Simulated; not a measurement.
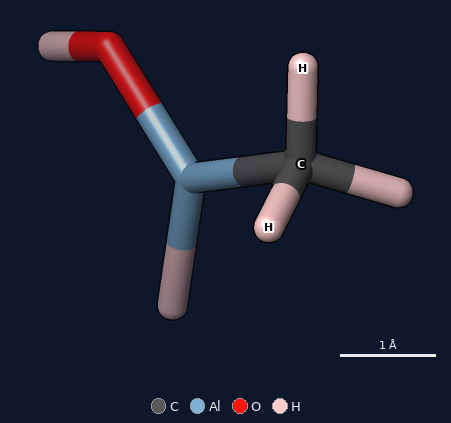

Fig. 1: The structure as given in the input (stick view, seen at a tilt). Sticks mark near contacts.

# Run report: CH5AlO (charge +1), geometry relaxation

System: CH5AlO, charge +1, multiplicity 2.
Method: PBE0/def2-SVP, UKS.

The geometry comes from this level: PBE0-D4/def2-TZVP. Figures and captions count atoms from 1; the log counts them from 0 in places.

## The input
```yaml
crystal:
  periodic: [false, false, false]
  atoms:
    - symbol: C
      position_ang: [-0.777900, 0.982200, -0.070900]
    - symbol: Al
      position_ang: [0.579700, -0.394200, -0.239900]
    - symbol: O
      position_ang: [0.544600, -1.676400, 0.876800]
    - symbol: H
      position_ang: [-0.325100, 1.954500, 0.149300]
    - symbol: H
      position_ang: [-1.491400, 0.755400, 0.724300]
    - symbol: H
      position_ang: [-1.335700, 1.105000, -1.004800]
    - symbol: H
      position_ang: [1.716800, -0.394500, -1.350200]
    - symbol: H
      position_ang: [1.181200, -2.389100, 0.859500]
basis:
  gaussian: {orbitals: def2-SVP}
total_charge: 1
magnetization: {spin_polarized: true, initial_magnetization: 1}
hamiltonian: {xc: pbe0}
relax: {}
```

Machine: 1 thread of Arm Neoverse V1, 24 GiB of memory available, shared host.

Launch command:
```bash
dft run job.yaml --threads 1 --pin off --max-ram 3480MiB --events-out events.jsonl --progress --plain --runs-dir runs
```

## The program's output
```
The last accepted step is kept in runs//last_step.txt (removed where the run ends without a failure and the disk answers)
Functional definition: PBE0
  name "PBE0"
  parameter a = 0.25
  parameter kappa = 0.804
  parameter beta = 0.06672455060314922
  exchange = (1 - a)*pbe_x(kappa = kappa, mu = beta*pi^2/3) + a*exact_x
  correlation = pbe_c(beta = beta)
740 factors; integrals over basis functions are off by at most 4.0e-4 eV
mean field evaluation 1: about -9721.3359 eV, gradient 6.9e1 eV
mean field evaluation 2: about -9620.9916 eV, gradient 1.4e2 eV
mean field evaluation 4: about -9740.5165 eV, gradient 1.7e1 eV
mean field evaluation 8: about -9742.4570 eV, gradient 2.1e-1 eV
mean field evaluation 16: about -9742.4681 eV, gradient 1.6e-4 eV
mean field evaluation 32: about -9742.4223 eV, gradient 2.0e0 eV
mean field -9742.46812473 eV, -358.0290999019 hartree, gradient 2.4e-5 eV, S^2 0.764281; 4 other end points of the search recorded, 0 dependent functions left out
the calculation of the forces begins
reference -9742.46815206 eV, -358.0291009060 hartree; 16, 15 occupied and 55, 56 virtual orbitals, 740 factors
relax step   1: F+E_penalty+E_count = -9742.46812473 eV  Δ(F+E_penalty+E_count) = +0.000e0 eV  max|allowed force component| = 1.982e0 eV/Å  Δτ_max = 0.0000 Å  (70 SCF iters, accepted)
these checks for a lower state are left out or cut short: starts, cluster_reference, orbital_swaps, neighbouring_geometries, increment
740 factors; integrals over basis functions are off by at most 4.2e-4 eV
mean field -9742.79586136 eV, -358.0411440006 hartree, gradient 3.4e-5 eV, S^2 0.765361; 0 other end points of the search recorded, 0 dependent functions left out
the calculation of the forces begins
reference -9742.79588893 eV, -358.0411450139 hartree; 16, 15 occupied and 55, 56 virtual orbitals, 740 factors
relax step   2: F+E_penalty+E_count = -9742.79586136 eV  Δ(F+E_penalty+E_count) = -3.277e-1 eV  max|allowed force component| = 1.433e0 eV/Å  Δτ_max = 0.1107 Å  (38 SCF iters, accepted)
these checks for a lower state are left out or cut short: starts, cluster_reference, orbital_swaps, neighbouring_geometries, increment
740 factors; integrals over basis functions are off by at most 4.0e-4 eV
mean field -9742.98910113 eV, -358.0482454312 hartree, gradient 6.3e-5 eV, S^2 0.764596; 0 other end points of the search recorded, 0 dependent functions left out
the calculation of the forces begins
reference -9742.98912891 eV, -358.0482464522 hartree; 16, 15 occupied and 55, 56 virtual orbitals, 740 factors
relax step   3: F+E_penalty+E_count = -9742.98910113 eV  Δ(F+E_penalty+E_count) = -1.932e-1 eV  max|allowed force component| = 6.216e-1 eV/Å  Δτ_max = 0.1952 Å  (34 SCF iters, accepted)
these checks for a lower state are left out or cut short: starts, cluster_reference, orbital_swaps, neighbouring_geometries, increment
740 factors; integrals over basis functions are off by at most 4.0e-4 eV
mean field -9743.07608168 eV, -358.0514419076 hartree, gradient 1.8e-5 eV, S^2 0.761502; 0 other end points of the search recorded, 0 dependent functions left out
the calculation of the forces begins
reference -9743.07610929 eV, -358.0514429224 hartree; 16, 15 occupied and 55, 56 virtual orbitals, 740 factors
relax step   4: F+E_penalty+E_count = -9743.07608168 eV  Δ(F+E_penalty+E_count) = -8.698e-2 eV  max|allowed force component| = 4.699e-1 eV/Å  Δτ_max = 0.2000 Å  (33 SCF iters, accepted)
these checks for a lower state are left out or cut short: starts, cluster_reference, orbital_swaps, neighbouring_geometries, increment
740 factors; integrals over basis functions are off by at most 3.8e-4 eV
mean field evaluation 64: about -9743.0038 eV, gradient 4.6e0 eV
mean field -9743.12926772 eV, -358.0533964586 hartree, gradient 1.7e-5 eV, S^2 0.758808; 0 other end points of the search recorded, 0 dependent functions left out
the calculation of the forces begins
reference -9743.12929510 eV, -358.0533974648 hartree; 16, 15 occupied and 55, 56 virtual orbitals, 740 factors
relax step   5: F+E_penalty+E_count = -9743.12926772 eV  Δ(F+E_penalty+E_count) = -5.319e-2 eV  max|allowed force component| = 6.269e-1 eV/Å  Δτ_max = 0.1190 Å  (32 SCF iters, accepted)
these checks for a lower state are left out or cut short: starts, cluster_reference, orbital_swaps, neighbouring_geometries, increment
740 factors; integrals over basis functions are off by at most 3.5e-4 eV
mean field -9743.15551730 eV, -358.0543611126 hartree, gradient 1.8e-5 eV, S^2 0.756496; 0 other end points of the search recorded, 0 dependent functions left out
the calculation of the forces begins
reference -9743.15554456 eV, -358.0543621144 hartree; 16, 15 occupied and 55, 56 virtual orbitals, 740 factors
relax step   6: F+E_penalty+E_count = -9743.15551730 eV  Δ(F+E_penalty+E_count) = -2.625e-2 eV  max|allowed force component| = 7.802e-1 eV/Å  Δτ_max = 0.2000 Å  (31 SCF iters, accepted)
these checks for a lower state are left out or cut short: starts, cluster_reference, orbital_swaps, neighbouring_geometries, increment
740 factors; integrals over basis functions are off by at most 3.5e-4 eV
mean field -9743.20146592 eV, -358.0560496935 hartree, gradient 2.6e-5 eV, S^2 0.758068; 0 other end points of the search recorded, 0 dependent functions left out
the calculation of the forces begins
reference -9743.20149357 eV, -358.0560507094 hartree; 16, 15 occupied and 55, 56 virtual orbitals, 740 factors
relax step   7: F+E_penalty+E_count = -9743.20146592 eV  Δ(F+E_penalty+E_count) = -4.595e-2 eV  max|allowed force component| = 3.735e-1 eV/Å  Δτ_max = 0.1433 Å  (31 SCF iters, accepted)
these checks for a lower state are left out or cut short: starts, cluster_reference, orbital_swaps, neighbouring_geometries, increment
740 factors; integrals over basis functions are off by at most 3.5e-4 eV
mean field -9743.19657211 eV, -358.0558698492 hartree, gradient 2.2e-5 eV, S^2 0.757659; 0 other end points of the search recorded, 0 dependent functions left out
the calculation of the forces begins
reference -9743.19659980 eV, -358.0558708669 hartree; 16, 15 occupied and 55, 56 virtual orbitals, 740 factors
relax step   8: F+E_penalty+E_count = -9743.19657211 eV  Δ(F+E_penalty+E_count) = +4.894e-3 eV  max|allowed force component| = 2.977e-1 eV/Å  Δτ_max = 0.0882 Å  (32 SCF iters, rejected (line search))
these checks for a lower state are left out or cut short: starts, cluster_reference, orbital_swaps, neighbouring_geometries, increment
740 factors; integrals over basis functions are off by at most 3.5e-4 eV
mean field evaluation 96: about -9743.2078 eV, gradient 8.9e-5 eV
mean field -9743.20775007 eV, -358.0562806317 hartree, gradient 8.9e-5 eV, S^2 0.758081; 0 other end points of the search recorded, 0 dependent functions left out
the calculation of the forces begins
reference -9743.20777773 eV, -358.0562816483 hartree; 16, 15 occupied and 55, 56 virtual orbitals, 740 factors
relax step   9: F+E_penalty+E_count = -9743.20775007 eV  Δ(F+E_penalty+E_count) = -6.284e-3 eV  max|allowed force component| = 8.782e-2 eV/Å  Δτ_max = 0.0428 Å  (29 SCF iters, accepted)
these checks for a lower state are left out or cut short: starts, cluster_reference, orbital_swaps, neighbouring_geometries, increment
740 factors; integrals over basis functions are off by at most 3.4e-4 eV
mean field -9743.20957916 eV, -358.0563478493 hartree, gradient 2.0e-5 eV, S^2 0.757732; 0 other end points of the search recorded, 0 dependent functions left out
the calculation of the forces begins
reference -9743.20960686 eV, -358.0563488675 hartree; 16, 15 occupied and 55, 56 virtual orbitals, 740 factors
relax step  10: F+E_penalty+E_count = -9743.20957916 eV  Δ(F+E_penalty+E_count) = -1.829e-3 eV  max|allowed force component| = 2.692e-2 eV/Å  Δτ_max = 0.0516 Å  (32 SCF iters, accepted)
these checks for a lower state are left out or cut short: starts, cluster_reference, orbital_swaps, neighbouring_geometries, increment
740 factors; integrals over basis functions are off by at most 3.4e-4 eV
mean field -9743.20964841 eV, -358.0563503944 hartree, gradient 1.2e-5 eV, S^2 0.757721; 0 other end points of the search recorded, 0 dependent functions left out
the calculation of the forces begins
reference -9743.20967612 eV, -358.0563514126 hartree; 16, 15 occupied and 55, 56 virtual orbitals, 740 factors
relax step  11: F+E_penalty+E_count = -9743.20964841 eV  Δ(F+E_penalty+E_count) = -6.925e-5 eV  max|allowed force component| = 5.509e-3 eV/Å  Δτ_max = 0.0068 Å  (26 SCF iters, accepted)
740 factors; integrals over basis functions are off by at most 3.4e-4 eV
mean field evaluation 128: about -9743.2096 eV, gradient 5.1e-5 eV
```

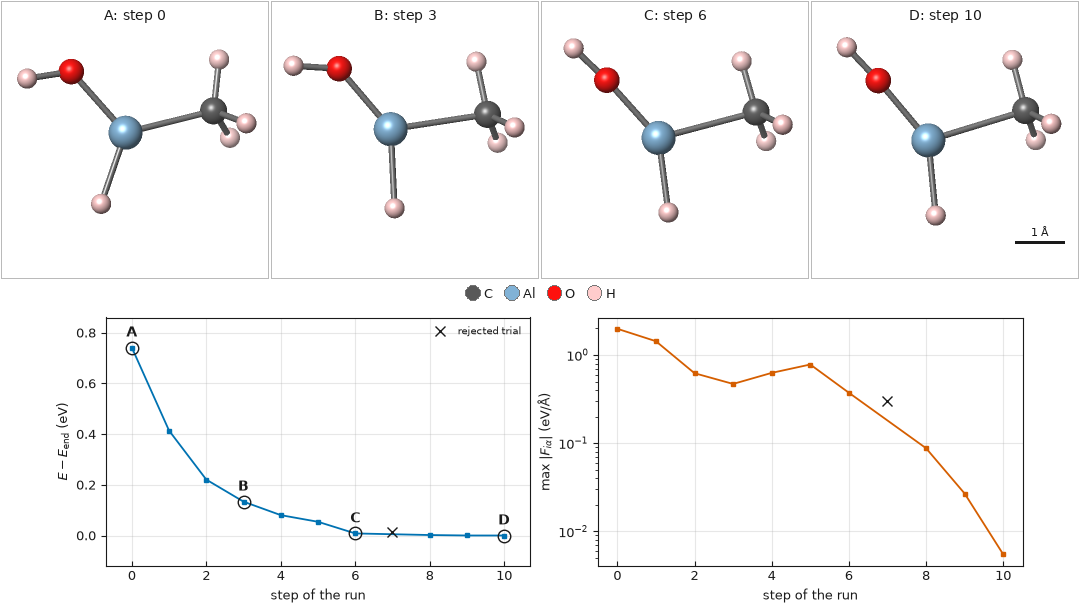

Fig. 2: Frames of the relaxation (ball-and-stick view, seen at a tilt) above the curves, on which the letters mark them (the first geometry is step 0 here and step 1 in the log).

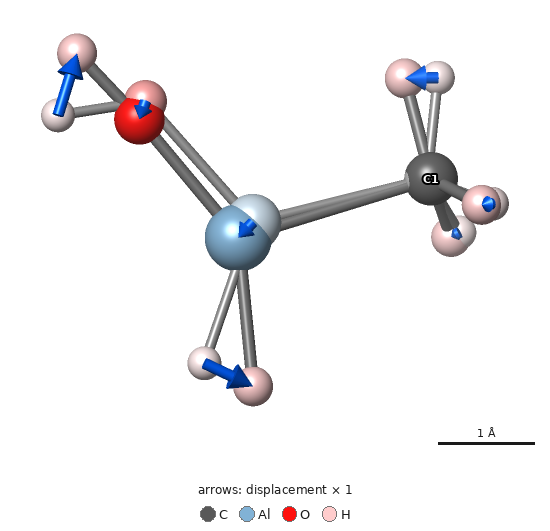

Fig. 3: Start (faint) and end (solid) with the displacements as blue arrows, at true length (ball-and-stick view, seen at a tilt). The two geometries are laid on each other by the best rigid fit. The atom that moves furthest after the best rigid fit is H8 (0.69 Å). Largest moves by element: H 0.69 Å, Al 0.22 Å, O 0.20 Å, C 0.05 Å. Among the contacts that change: C1–Al2 1.941 → 2.179 Å, Al2–O3 1.701 → 1.624 Å, Al2–H7 1.589 → 1.575 Å, C1–H4 1.095 → 1.099 Å. Among the angles that change: Al2–O3–H8 122.5° → 176.3°, O3–Al2–H7 118.3° → 144.8°, C1–Al2–H7 124.2° → 102.2°. The energy falls by 0.742 eV in 10 geometry steps. Largest force component: 2 eV/Å at the start, 0.0055 eV/Å at the end. The line search rejected the trial step at point 7 (counted from 0) and went back. (Atoms are counted from 1 in the order of the input.)

```
mean field -9743.20964841 eV, -358.0563503944 hartree, gradient 1.2e-5 eV, S^2 0.757721; 1 other end points of the search recorded, 0 dependent functions left out
the calculation of the forces begins
reference -9743.20967612 eV, -358.0563514126 hartree; 16, 15 occupied and 55, 56 virtual orbitals, 740 factors
Total energy: -9743.20967612 eV, -358.0563514126 hartree
Atom 0 at    -0.812505     1.013268    -0.064945 Å, force    -0.002367    -0.003237     0.003139 eV/Å
Atom 1 at     0.757946    -0.468586    -0.357582 Å, force     0.003265     0.003298    -0.005509 eV/Å
Atom 2 at     0.703913    -1.672990     0.731121 Å, force    -0.000414    -0.001011     0.000541 eV/Å
Atom 3 at    -0.207737     1.892590     0.198022 Å, force     0.000886    -0.001338    -0.001684 eV/Å
Atom 4 at    -1.296068     0.453097     0.749279 Å, force    -0.000940     0.002960    -0.001431 eV/Å
Atom 5 at    -1.301386     1.028809    -1.048387 Å, force     0.002367     0.000205     0.000683 eV/Å
Atom 6 at     1.525994     0.101884    -1.608127 Å, force    -0.003102    -0.000693     0.003759 eV/Å
Atom 7 at     0.722043    -2.405171     1.344718 Å, force     0.000305    -0.000183     0.000503 eV/Å
Dipole moment:    -0.118497     0.248809    -0.094367 e Å
```

## Trajectory as extended XYZ (Å, eV, eV/Å), 11 frames, from step=1 to step=11
```
8
Properties=species:S:1:pos:R:3:forces:R:3 step=1 energy=-9742.46812
C    -0.7779    0.9822   -0.0709   -1.3520   1.9820  -0.3308
Al    0.5797   -0.3942   -0.2399   -0.3818  -1.3549   1.5174
O     0.5446   -1.6764    0.8768    0.2516   1.0746  -1.1585
H    -0.3251    1.9545    0.1493    0.6783   0.0732   0.0545
H    -1.4914    0.7554    0.7243    0.1375  -0.8649   0.5088
H    -1.3357    1.1050   -1.0048    0.1293  -0.3613  -0.5342
H     1.7168   -0.3945   -1.3502    0.3959   0.2257  -0.5778
H     1.1812   -2.3891    0.8595    0.1412  -0.7743   0.5206
8
Properties=species:S:1:pos:R:3:forces:R:3 step=2 energy=-9742.79586
C    -0.8013    1.0370   -0.0934   -0.9596   1.2428  -0.0895
Al    0.5438   -0.4070   -0.1939    0.3230  -1.4328   0.8863
O     0.5497   -1.7036    0.8909    0.3156   0.6814  -0.8791
H    -0.2690    1.9776    0.1411    0.1162  -0.2147  -0.0572
H    -1.4486    0.6822    0.7384    0.3470  -0.2890  -0.0985
H    -1.3287    1.0937   -1.0630    0.1866  -0.1347   0.0411
H     1.6674   -0.3005   -1.3814   -0.1121   0.2864  -0.1324
H     1.1788   -2.4366    0.9054   -0.2167  -0.1394   0.3292
8
Properties=species:S:1:pos:R:3:forces:R:3 step=3 energy=-9742.98910
C    -0.8163    1.0923   -0.1241   -0.3199  -0.0866   0.3958
Al    0.5454   -0.4628   -0.1492    0.6216  -0.2254  -0.4230
O     0.5524   -1.7356    0.9128    0.3094  -0.1190  -0.1871
H    -0.2255    1.9941    0.1260   -0.1601  -0.1991  -0.0882
H    -1.3697    0.5971    0.7289    0.3383   0.3023  -0.5284
H    -1.3182    1.0913   -1.1087    0.1090   0.0344   0.2110
H     1.5760   -0.1355   -1.4316   -0.5197   0.0922   0.4303
H     1.1481   -2.4980    0.9900   -0.3786   0.2012   0.1895
8
Properties=species:S:1:pos:R:3:forces:R:3 step=4 energy=-9743.07608
C    -0.7843    1.0698   -0.1361   -0.3530  -0.0754   0.4047
Al    0.5979   -0.4969   -0.1717    0.4314   0.0409  -0.4606
O     0.5354   -1.7323    0.9273    0.4143  -0.2623  -0.1668
H    -0.2014    1.9729    0.1207   -0.1239  -0.1796  -0.0934
H    -1.3127    0.5493    0.7125    0.2693   0.2605  -0.4331
H    -1.2967    1.0723   -1.1138    0.1202   0.0286   0.1782
H     1.4740    0.0314   -1.4734   -0.3498  -0.1510   0.4699
H     1.0799   -2.5236    1.0786   -0.4086   0.3382   0.1011
8
Properties=species:S:1:pos:R:3:forces:R:3 step=5 energy=-9743.12927
C    -0.7776    1.0510   -0.1272   -0.1791  -0.0624   0.2045
Al    0.6707   -0.5101   -0.2319    0.1167   0.0888  -0.1894
O     0.5184   -1.6944    0.9129    0.5616  -0.5149  -0.0969
H    -0.2010    1.9511    0.1293   -0.0144  -0.0404  -0.0237
H    -1.2527    0.4879    0.7064    0.0731   0.0966  -0.1327
H    -1.2964    1.0596   -1.0958    0.0397   0.0003   0.0351
H     1.4399    0.1122   -1.5068   -0.1083  -0.1949   0.2696
H     0.9909   -2.5144    1.1571   -0.4892   0.6269  -0.0664
8
Properties=species:S:1:pos:R:3:forces:R:3 step=6 energy=-9743.15552
C    -0.7984    1.0348   -0.0938   -0.2597  -0.0540   0.3067
Al    0.7558   -0.4822   -0.3374   -0.4953  -0.1516   0.6108
O     0.5928   -1.6392    0.7953   -0.0935   0.3725  -0.2253
H    -0.2388    1.9417    0.1786    0.0416  -0.0589  -0.0775
H    -1.2344    0.4363    0.7345    0.1371   0.0939  -0.1995
H    -1.3403    1.0497   -1.0498    0.0954  -0.0113  -0.0188
H     1.5256    0.0383   -1.5298    0.4825   0.3657  -0.7802
H     0.8299   -2.4365    1.2466    0.0918  -0.5562   0.3838
8
Properties=species:S:1:pos:R:3:forces:R:3 step=7 energy=-9743.20147
C    -0.7953    1.0317   -0.0903   -0.0921  -0.0652   0.0750
Al    0.7214   -0.4818   -0.3170    0.0103   0.1831  -0.1310
O     0.7111   -1.7012    0.7433   -0.0133  -0.3735   0.3275
H    -0.2106    1.9243    0.1761   -0.0257  -0.0389  -0.0127
H    -1.2682    0.4550    0.7263    0.0198   0.0921  -0.0697
H    -1.2916    1.0420   -1.0715    0.0217   0.0161   0.0594
H     1.4598    0.1244   -1.5605    0.0948   0.0333  -0.1293
H     0.7657   -2.4515    1.3377   -0.0156   0.1530  -0.1193
8
Properties=species:S:1:pos:R:3:forces:R:3 step=8 energy=-9743.19657 accepted=F
C    -0.8128    1.0314   -0.0729    0.0339  -0.0717   0.0752
Al    0.8015   -0.4464   -0.3061   -0.2292  -0.2977   0.1267
O     0.7009   -1.6829    0.7567    0.0497   0.2493  -0.1870
H    -0.2344    1.9276    0.1925    0.0037  -0.0072  -0.0044
H    -1.2958    0.4631    0.7389    0.0326   0.0250  -0.0360
H    -1.2932    1.0301   -1.0606    0.0323  -0.0134   0.0046
H     1.4878    0.0783   -1.6205    0.0710   0.0442   0.0296
H     0.7383   -2.4583    1.3161    0.0061   0.0715  -0.0086
8
Properties=species:S:1:pos:R:3:forces:R:3 step=9 energy=-9743.20775
C    -0.8011    1.0214   -0.0797   -0.0878   0.0129   0.0610
Al    0.7415   -0.4777   -0.3315    0.0122   0.0142  -0.0249
O     0.7045   -1.6908    0.7476   -0.0015   0.0415  -0.0368
H    -0.2132    1.9105    0.1877    0.0252  -0.0147  -0.0018
H    -1.2940    0.4649    0.7348    0.0295   0.0108  -0.0338
H    -1.2920    1.0418   -1.0618    0.0113  -0.0154  -0.0040
H     1.4885    0.1126   -1.5899    0.0142  -0.0154   0.0043
H     0.7579   -2.4399    1.3369   -0.0031  -0.0340   0.0359
8
Properties=species:S:1:pos:R:3:forces:R:3 step=10 energy=-9743.20958
C    -0.8119    1.0143   -0.0655    0.0062  -0.0136  -0.0019
Al    0.7571   -0.4684   -0.3566    0.0084   0.0195  -0.0230
O     0.7034   -1.6725    0.7315   -0.0029  -0.0269   0.0237
H    -0.2095    1.8949    0.1977    0.0021   0.0045   0.0013
H    -1.2906    0.4492    0.7480   -0.0096   0.0051   0.0077
H    -1.3016    1.0287   -1.0482   -0.0028   0.0033  -0.0044
H     1.5248    0.1020   -1.6075   -0.0028  -0.0005   0.0037
H     0.7205   -2.4053    1.3447    0.0014   0.0086  -0.0071
8
Properties=species:S:1:pos:R:3:forces:R:3 step=11 energy=-9743.20965
C    -0.8125    1.0133   -0.0649   -0.0024  -0.0032   0.0031
Al    0.7579   -0.4686   -0.3576    0.0033   0.0033  -0.0055
O     0.7039   -1.6730    0.7311   -0.0004  -0.0010   0.0005
H    -0.2077    1.8926    0.1980    0.0009  -0.0013  -0.0017
H    -1.2961    0.4531    0.7493   -0.0009   0.0030  -0.0014
H    -1.3014    1.0288   -1.0484    0.0024   0.0002   0.0007
H     1.5260    0.1019   -1.6081   -0.0031  -0.0007   0.0038
H     0.7220   -2.4052    1.3447    0.0003  -0.0002   0.0005
```

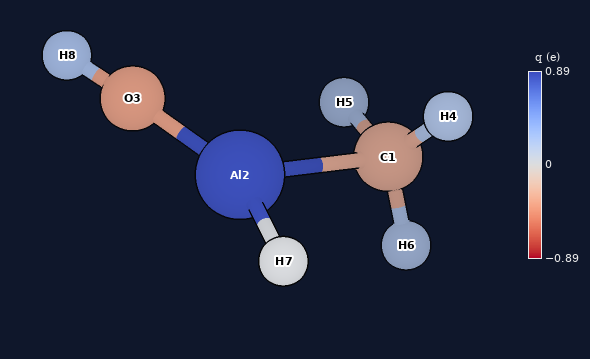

Fig. 4: Mulliken charges, as the colour of each atom (ball-and-stick view, seen at a tilt; atoms are numbered from 1 in the order of the input). By element: C −0.29, Al +0.85, O −0.37 and H +0.02 to +0.22 e.

## Key numbers

| quantity | value |
| --- | --- |
| outcome | converged |
| total energy | −358.056351 hartree |
| basis functions | 71 |
| largest force | 0.007 eV/Å |
| ⟨S²⟩ | 0.758 |
| SCF solution under orbital rotations | stable |
| wall time | 41 s |
| peak memory | 0.16 GiB |
